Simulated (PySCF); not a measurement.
**C₆H₅NO₂: a tour of settings**

Which settings matter for C₆H₅NO₂ (`O=COc1ccccn1`)?

The runs use PySCF 2.14.0, with density-fitted response routines of our own; the level of theory stands in each step. All values are computed, except where a source is named. Atoms count from 0, in the outputs and in this text.

**1. The molecule as given**

14 atoms, charge 0, multiplicity 1; geometry from: GFN2-xTB.

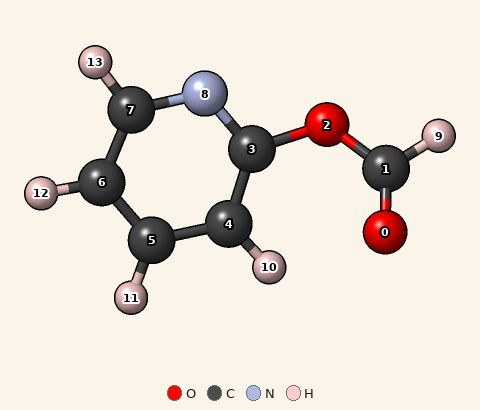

The starting geometry (oxygen red, carbon dark grey, nitrogen light blue, hydrogen pink), atoms numbered.

**2. NMR shieldings: KT3/aug-cc-pVDZ**

The job: settings as JSON, then the geometry in Å.

```
{"job": {"kind": "nmr", "xc": "KT3", "basis": "aug-cc-pVDZ", "pop": false, "scf": {"level_shift": 0.2}, "grid": 4}, "charge": 0, "multiplicity": 1}
O      2.545858    -0.833887     1.359118
C      2.791460    -0.289276     0.326198
O      1.940825     0.243200    -0.541634
C      0.569725     0.217972    -0.338526
C     -0.093397    -0.861118     0.236139
C     -1.471592    -0.775021     0.345830
C     -2.121661     0.356860    -0.121725
C     -1.354539     1.364546    -0.684705
N     -0.039584     1.298345    -0.788408
H      3.810365    -0.133425    -0.067904
H      0.445127    -1.725940     0.585479
H     -2.028353    -1.586701     0.790215
H     -3.193314     0.453265    -0.052209
H     -1.801599     2.270706    -1.070036
```

With the program's defaults for keys left out, this is: GIAO KT3/aug-cc-pVDZ NMR shielding, non-relativistic, gas phase.

Started as:

```sh
OMP_NUM_THREADS=1 python probes_run.py task.json out
```

The driver reads the jobs from task.json and runs them one after another.

What it wrote:

```text
final grid: 334584 points
cycle   1  E = -443.2738564585  dE =  1.745e+00  |g| = 1.041e+00  |ddm| = 1.618e+01
cycle   2  E = -443.0115965208  dE =  2.623e-01  |g| = 1.620e+00  |ddm| = 5.204e+00
cycle   3  E = -443.4695955147  dE = -4.580e-01  |g| = 3.976e-01  |ddm| = 2.139e+00
cycle   4  E = -443.5005745284  dE = -3.098e-02  |g| = 1.107e-01  |ddm| = 7.673e-01
cycle   5  E = -443.5033730729  dE = -2.799e-03  |g| = 1.936e-02  |ddm| = 2.528e-01
cycle   6  E = -443.5034846550  dE = -1.116e-04  |g| = 1.064e-02  |ddm| = 9.841e-02
cycle   7  E = -443.5035038186  dE = -1.916e-05  |g| = 4.647e-03  |ddm| = 3.428e-02
cycle   8  E = -443.5035080337  dE = -4.215e-06  |g| = 1.607e-03  |ddm| = 1.557e-02
cycle   9  E = -443.5035085796  dE = -5.459e-07  |g| = 3.242e-04  |ddm| = 4.361e-03
cycle  10  E = -443.5035086081  dE = -2.847e-08  |g| = 1.217e-04  |ddm| = 1.582e-03
cycle  11  E = -443.5035086120  dE = -3.900e-09  |g| = 4.280e-05  |ddm| = 5.268e-04
cycle  12  E = -443.5035086123  dE = -3.096e-10  |g| = 3.913e-05  |ddm| = 2.592e-04
cycle  13  E = -443.5035086126  dE = -3.290e-10  |g| = 8.059e-06  |ddm| = 1.038e-04
level shift removed, Fock matrix diagonalised once more
converged SCF energy = -443.5035086126

GIAO shielding tensors (ppm)
atom      isotropic    diamagn.    paramagn.     s11        s22        s33       span
  0 O      -34.788     389.906    -424.694   -275.816   -126.902    298.352    574.169
  1 C       49.128     246.030    -196.902    -44.834     88.627    103.591    148.424
  2 O       82.462     385.521    -303.059    -43.204    112.001    178.588    221.792
  3 C       47.300     239.517    -192.217    -36.693     68.931    109.662    146.355
  4 C       86.963     172.472     -85.509     13.448     69.355    178.087    164.639
  5 C       70.030     190.948    -120.917    -26.427     52.559    183.959    210.386
  6 C       83.689     188.459    -104.770    -10.075     77.641    183.501    193.576
  7 C       57.757     227.812    -170.055    -32.629     54.015    151.887    184.516
  8 N      -15.858     286.333    -302.190   -240.327    -61.588    254.342    494.668
  9 H       23.081      29.873      -6.792     18.590     23.407     27.247      8.656
 10 H       24.102      33.979      -9.877     20.023     23.111     29.172      9.149
 11 H       23.981      35.933     -11.952     21.260     23.635     27.047      5.787
 12 H       24.717      41.358     -16.641     22.615     24.223     27.314      4.700
 13 H       23.205      42.437     -19.231     19.251     23.794     26.571      7.320
```

Run time: 92 s. Hardware: 1 thread of Arm Neoverse V2, shared host; peak memory 0.71 GiB.

The references, computed at this level on geometries of the same kind, shield at (ppm): ¹H TMS 31.97, ¹³C TMS 194.8, ¹⁵N NH3 268.5, ¹⁷O H2O 332.1. Their shielding less the atom's gives the shift. The references are single molecules in the gas phase, so shifts against H2O, NH3, PH3, H3PO4 or CFCl3 are not on the usual liquid scales and can be off by tens of ppm.

| atoms | environment | σ (ppm) | δ (ppm) |
| --- | --- | --- | --- |
| C3 | aromatic carbon bearing oxygen | 47.3 | 147.5 |
| C1 | ester carbonyl carbon | 49.1 | 145.7 |
| C7 | aromatic CH next to a ring nitrogen | 57.8 | 137.1 |
| C5 | aromatic CH | 70.0 | 124.8 |
| C6 | aromatic CH | 83.7 | 111.1 |
| C4 | aromatic CH | 87.0 | 107.9 |
| H9 | hydrogen on an ester carbonyl carbon | 23.08 | 8.89 |
| H13 | hydrogen on an aromatic CH next to a ring nitrogen | 23.21 | 8.77 |
| H11 | hydrogen on an aromatic CH | 23.98 | 7.99 |
| H10 | hydrogen on an aromatic CH | 24.10 | 7.87 |
| H12 | hydrogen on an aromatic CH | 24.72 | 7.26 |
| O0 | ester carbonyl oxygen | -34.8 | 366.9 |
| O2 | ester alkoxy oxygen | 82.5 | 249.7 |
| N8 | pyridine-type ring nitrogen | -15.9 | 284.3 |

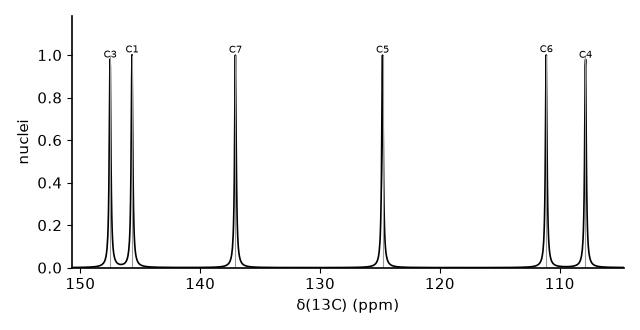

¹³C lines at the computed shifts, without couplings. Lines are broadened to a width of 0.16 ppm (Lorentzian).

Ring of atoms C3, C4, C5, C6, C7, N8: NICS(0) -7.8, NICS(1) -9.6, NICS(1)zz -26.8 ppm (means of both faces).

**3. Excited states and response: PW91/pcSseg-1**

Settings changed since step 2:

```diff
@@ -1,2 +1,2 @@
-{"job": {"kind": "nmr", "xc": "KT3", "basis": "aug-cc-pVDZ", "pop": false, "scf": {"level_shift": 0.2}, "grid": 4}, "charge": 0, "multiplicity": 1}
+{"job": {"kind": "uv", "xc": "PW91", "basis": "pcSseg-1", "nstates": 6, "ntriplets": 5, "tda": false}, "charge": 0, "multiplicity": 1}
 O      2.545858    -0.833887     1.359118
```

With the program's defaults for keys left out, this is: TDDFT PW91/pcSseg-1, vertical, gas phase, core orbitals frozen in the response.

What it wrote:

```text
coarse grid: 12856 points
cycle   1  E = -436.3536441571  dE =  1.659e+00  |g| = 1.029e+00  |ddm| = 3.733e+00
cycle   2  E = -435.3679259105  dE =  9.857e-01  |g| = 2.387e+00  |ddm| = 2.491e+00
cycle   3  E = -436.4764302701  dE = -1.109e+00  |g| = 6.289e-01  |ddm| = 2.083e+00
cycle   4  E = -436.5514060299  dE = -7.498e-02  |g| = 1.761e-01  |ddm| = 5.406e-01
cycle   5  E = -436.5556409802  dE = -4.235e-03  |g| = 7.387e-02  |ddm| = 1.349e-01
cycle   6  E = -436.5566711514  dE = -1.030e-03  |g| = 3.022e-02  |ddm| = 7.741e-02
cycle   7  E = -436.5568970060  dE = -2.259e-04  |g| = 1.169e-02  |ddm| = 3.968e-02
cycle   8  E = -436.5569302473  dE = -3.324e-05  |g| = 3.033e-03  |ddm| = 1.204e-02
cycle   9  E = -436.5569321271  dE = -1.880e-06  |g| = 9.347e-04  |ddm| = 3.050e-03
final grid: 127520 points
cycle  10  E = -436.6592500353  dE = -3.083e-05  |g| = 1.409e-02  |ddm| = 4.544e-02
cycle  11  E = -436.6591381660  dE =  1.119e-04  |g| = 2.815e-02  |ddm| = 2.902e-02
cycle  12  E = -436.6592847794  dE = -1.466e-04  |g| = 4.867e-03  |ddm| = 1.928e-02
cycle  13  E = -436.6592891159  dE = -4.337e-06  |g| = 1.325e-03  |ddm| = 3.644e-03
cycle  14  E = -436.6592894328  dE = -3.169e-07  |g| = 3.411e-04  |ddm| = 1.182e-03
cycle  15  E = -436.6592894553  dE = -2.252e-08  |g| = 1.317e-04  |ddm| = 3.455e-04
cycle  16  E = -436.6592894593  dE = -3.967e-09  |g| = 4.088e-05  |ddm| = 1.346e-04
cycle  17  E = -436.6592894597  dE = -4.204e-10  |g| = 1.366e-05  |ddm| = 5.064e-05
converged SCF energy = -436.6592894597

Static polarisability (au): isotropic 72.829, principal 36.114 76.478 105.896

Singlet excitations
state   eV       nm        f      main configurations
  1   4.5099    274.9   0.00005   H->L 0.53, H->L+1 0.46
  2   4.6882    264.5   0.00247   H->L+1 0.51, H->L 0.44
  3   4.8695    254.6   0.00300   H-2->L 0.80, H-1->L 0.12
  4   5.0047    247.7   0.00165   H-2->L+1 0.73, H-1->L 0.16, H-1->L+1 0.08
  5   5.2060    238.2   0.06912   H-1->L 0.43, H-1->L+1 0.17, H-3->L+1 0.15
  6   5.4440    227.7   0.10733   H-1->L+1 0.51, H-2->L+1 0.17, H-1->L+2 0.13

Triplet excitations (Tamm-Dancoff, eV): 4.0898 4.1854 4.3635 4.4536 4.6469
```

It took 29 s on 1 thread of Arm Neoverse V2, shared host; peak memory 0.61 GiB.

The orbitals next to the gap, with their largest atomic shares:

| orbital | eV | atoms |
| --- | --- | --- |
| HOMO−3 | -7.70 | C5 31 %, N8 27 %, C4 20 % |
| HOMO−2 | -6.92 | O0 62 %, O2 9 %, C1 7 % |
| HOMO−1 | -6.74 | C6 22 %, C4 19 %, C3 17 % |
| HOMO | -6.48 | N8 63 %, C7 7 %, C3 7 % |
| LUMO | -2.10 | C5 24 %, N8 21 %, C3 16 % |
| LUMO+1 | -1.94 | C4 27 %, C7 26 %, C1 10 % |
| LUMO+2 | -0.96 | C1 34 %, O0 17 %, O2 13 % |

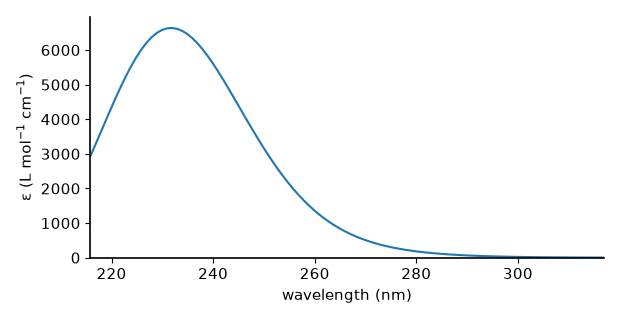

Absorption spectrum: each of the 6 states is a Gaussian band of 0.4 eV half-width at 1/e. Beyond the last state computed it falls off for lack of states.

Ground-state properties from the same run:

| property | computed |
| --- | --- |
| dipole moment (D) | 2.09 |
| polarisability (Å³) | 10.79 |
| HOMO–LUMO gap (eV) | 4.38 |
| −ε(HOMO) (eV) | 6.48 |

**4. Indirect couplings: KT2/def2-SVPD in benzene**

Settings changed since step 3:

```diff
@@ -1,2 +1,2 @@
-{"job": {"kind": "uv", "xc": "PW91", "basis": "pcSseg-1", "nstates": 6, "ntriplets": 5, "tda": false}, "charge": 0, "multiplicity": 1}
+{"job": {"kind": "j", "xc": "KT2", "basis": "def2-SVPD", "solvent": "benzene"}, "charge": 0, "multiplicity": 1}
 O      2.545858    -0.833887     1.359118
```

Method: KT2/def2-SVPD indirect spin-spin coupling, non-relativistic, IEF-PCM benzene.

What it wrote:

```text
coarse grid: 12856 points
cycle   1  E = -443.4854324524  dE =  1.647e+00  |g| = 9.828e-01  |ddm| = 9.088e+00
cycle   2  E = -442.6605332428  dE =  8.249e-01  |g| = 2.161e+00  |ddm| = 5.411e+00
cycle   3  E = -443.6309283425  dE = -9.704e-01  |g| = 4.966e-01  |ddm| = 3.494e+00
cycle   4  E = -443.6798851148  dE = -4.896e-02  |g| = 1.389e-01  |ddm| = 7.862e-01
cycle   5  E = -443.6829089746  dE = -3.024e-03  |g| = 5.254e-02  |ddm| = 2.138e-01
cycle   6  E = -443.6835119471  dE = -6.030e-04  |g| = 1.771e-02  |ddm| = 1.402e-01
cycle   7  E = -443.6835896455  dE = -7.770e-05  |g| = 7.105e-03  |ddm| = 6.922e-02
cycle   8  E = -443.6836028277  dE = -1.318e-05  |g| = 1.940e-03  |ddm| = 2.223e-02
cycle   9  E = -443.6836036173  dE = -7.896e-07  |g| = 7.454e-04  |ddm| = 7.788e-03
final grid: 127520 points
cycle  10  E = -443.7429058616  dE = -2.125e-04  |g| = 1.462e-02  |ddm| = 4.401e-01
cycle  11  E = -443.7428896929  dE =  1.617e-05  |g| = 1.635e-02  |ddm| = 7.855e-02
cycle  12  E = -443.7429588857  dE = -6.919e-05  |g| = 3.931e-03  |ddm| = 4.189e-02
cycle  13  E = -443.7429619946  dE = -3.109e-06  |g| = 1.427e-03  |ddm| = 7.935e-03
cycle  14  E = -443.7429624105  dE = -4.160e-07  |g| = 3.465e-04  |ddm| = 4.372e-03
cycle  15  E = -443.7429624325  dE = -2.199e-08  |g| = 1.171e-04  |ddm| = 5.827e-04
cycle  16  E = -443.7429624353  dE = -2.748e-09  |g| = 4.095e-05  |ddm| = 3.294e-04
cycle  17  E = -443.7429624357  dE = -4.684e-10  |g| = 9.557e-06  |ddm| = 1.106e-04
converged SCF energy = -443.7429624357

Indirect spin-spin couplings (Hz)
  i      j    bonds     total        FC       PSO       DSO        SD
  0 O    9 H    2     -9.100   -10.653     1.156     0.397         -
  0 O   10 H    5     -0.745    -0.761     0.286    -0.269         -
  1 C    9 H    1    281.679   281.026    -0.617     1.270         -
  1 C   10 H    4     -0.591    -0.489    -0.274     0.172         -
  1 C   12 H    6     -0.434    -0.341     0.178    -0.271         -
  1 C   13 H    5      0.158     0.259     0.181    -0.282         -
  2 O    9 H    2    -51.255   -51.934     0.622     0.057         -
  2 O   10 H    3      1.470     1.281     0.206    -0.018         -
  2 O   11 H    4     -0.978    -1.022    -0.133     0.177         -
  2 O   12 H    5     -0.348    -0.416    -0.113     0.180         -
  2 O   13 H    4      0.560     0.503    -0.109     0.166         -
  3 C    9 H    3     12.367    12.624     0.260    -0.517         -
  3 C   10 H    2     -5.199    -4.305    -0.838    -0.057         -
  3 C   11 H    3     12.331    12.520     0.202    -0.391         -
  3 C   12 H    4     -3.109    -3.050     0.319    -0.378         -
  3 C   13 H    3     16.518    16.772     0.265    -0.520         -
  4 C    9 H    4      0.429     0.626     0.163    -0.360         -
  4 C   10 H    1    218.044   217.037    -0.102     1.109         -
  4 C   11 H    2     -0.412     0.770    -0.903    -0.278         -
  4 C   12 H    3      9.262     9.495     0.253    -0.486         -
  4 C   13 H    4     -3.190    -3.022     0.286    -0.454         -
  5 C    9 H    5      0.487     0.590     0.215    -0.318         -
  5 C   10 H    2     -2.635    -1.472    -0.884    -0.279         -
  5 C   11 H    1    212.339   211.548    -0.109     0.900         -
  5 C   12 H    2     -0.523     0.682    -0.856    -0.349         -
  5 C   13 H    3      8.856     9.117     0.254    -0.515         -
  6 C    9 H    6     -0.395    -0.307     0.193    -0.281         -
  6 C   10 H    3      8.019     8.260     0.233    -0.474         -
  6 C   11 H    2     -1.217    -0.051    -0.826    -0.339         -
  6 C   12 H    1    211.884   210.934     0.042     0.908         -
  6 C   13 H    2      7.877     8.932    -0.708    -0.347         -
  7 C    9 H    5      0.955     1.053     0.207    -0.305         -
  7 C   10 H    4     -1.537    -1.432     0.334    -0.438         -
  7 C   11 H    3      9.864    10.091     0.268    -0.495         -
  7 C   12 H    2      1.221     2.417    -0.895    -0.301         -
  7 C   13 H    1    234.844   234.094    -0.253     1.003         -
  8 N    9 H    4     -1.186    -1.258    -0.052     0.124         -
  8 N   10 H    3     -1.488    -1.585    -0.111     0.208         -
  8 N   11 H    4      1.480     1.383    -0.091     0.188         -
  8 N   12 H    3     -2.615    -2.784    -0.044     0.213         -
  8 N   13 H    2    -10.890   -11.841     0.850     0.101         -
  9 H   11 H    6     -0.322     0.005     0.806    -1.133         -
  9 H   13 H    6     -0.318    -0.037     0.723    -1.004         -
 10 H   11 H    3      7.224     7.376     0.084    -0.236         -
 10 H   13 H    5      0.527     1.128     1.296    -1.896         -
 11 H   12 H    3      6.048     6.279     0.272    -0.503         -
 11 H   13 H    4      1.300     1.895     1.320    -1.915         -
 12 H   13 H    3      3.588     3.790     0.302    -0.504         -
```

Wall time 17 s (1 thread of Arm Neoverse V2, shared host); peak memory 0.81 GiB.

This basis has no tight s functions, so the Fermi-contact terms are rough.

Couplings of 1 Hz or more, nine at most for each number of bonds (isotopes 13C, 1H, 15N, 17O):

| pair | bonds | J (Hz) | Fermi contact (Hz) | dihedral (°) |
| --- | --- | --- | --- | --- |
| C1–H9 | 1 | 281.7 | 281.0 | – |
| C7–H13 | 1 | 234.8 | 234.1 | – |
| C4–H10 | 1 | 218.0 | 217.0 | – |
| C5–H11 | 1 | 212.3 | 211.5 | – |
| C6–H12 | 1 | 211.9 | 210.9 | – |
| O2–H9 | 2 | -51.3 | -51.9 | – |
| N8–H13 | 2 | -10.9 | -11.8 | – |
| O0–H9 | 2 | -9.1 | -10.7 | – |
| C6–H13 | 2 | 7.9 | 8.9 | – |
| C3–H10 | 2 | -5.2 | -4.3 | – |
| C5–H10 | 2 | -2.6 | -1.5 | – |
| C7–H12 | 2 | 1.2 | 2.4 | – |
| C6–H11 | 2 | -1.2 | -0.1 | – |
| C3–H13 | 3 | 16.5 | 16.8 | -180 |
| C3–H9 | 3 | 12.4 | 12.6 | -180 |
| C3–H11 | 3 | 12.3 | 12.5 | -180 |
| C7–H11 | 3 | 9.9 | 10.1 | -180 |
| C4–H12 | 3 | 9.3 | 9.5 | 180 |
| C5–H13 | 3 | 8.9 | 9.1 | 180 |
| C6–H10 | 3 | 8.0 | 8.3 | -180 |
| H10–H11 | 3 | 7.2 | 7.4 | 0 |
| H11–H12 | 3 | 6.0 | 6.3 | 0 |
| C4–H13 | 4 | -3.2 | -3.0 | – |
| C3–H12 | 4 | -3.1 | -3.0 | – |
| C7–H10 | 4 | -1.5 | -1.4 | – |
| N8–H11 | 4 | 1.5 | 1.4 | – |
| H11–H13 | 4 | 1.3 | 1.9 | – |
| N8–H9 | 4 | -1.2 | -1.3 | – |

The spin-dipole term was not solved, so all couplings lack that part.

The response was solved for the nuclei of H alone, so couplings that need other nuclei can be missing.

Quadrupole couplings from the field gradients of the same density:

| atom | isotope | eQq/h (MHz) | η |
| --- | --- | --- | --- |
| O0 | 17O | 9.040 | 0.19 |
| O2 | 17O | -8.865 | 0.22 |
| N8 | 14N | -4.481 | 0.22 |

Shifts (KT3/aug-cc-pVDZ, unscaled) and these couplings together give the proton spectrum at 500 MHz below.

¹H NMR δ 8.89 (s, 1H), 8.77 (dd, J = 3.6, 1.3 Hz, 1H), 7.99 (ddd, J = 7.2, 6.0, 1.3 Hz, 1H), 7.87 (d, J = 7.2 Hz, 1H), 7.26 (dd, J = 6.0, 3.6 Hz, 1H).

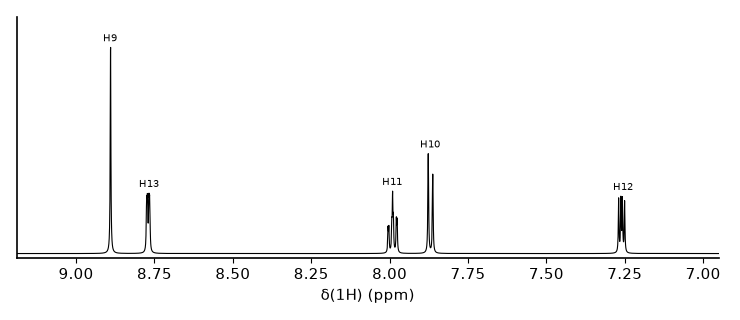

Simulated proton spectrum at 500 MHz, by exact diagonalisation of each spin system; lines 1.2 Hz wide, exchangeable protons uncoupled.

(Continued in part 2 of 2.)
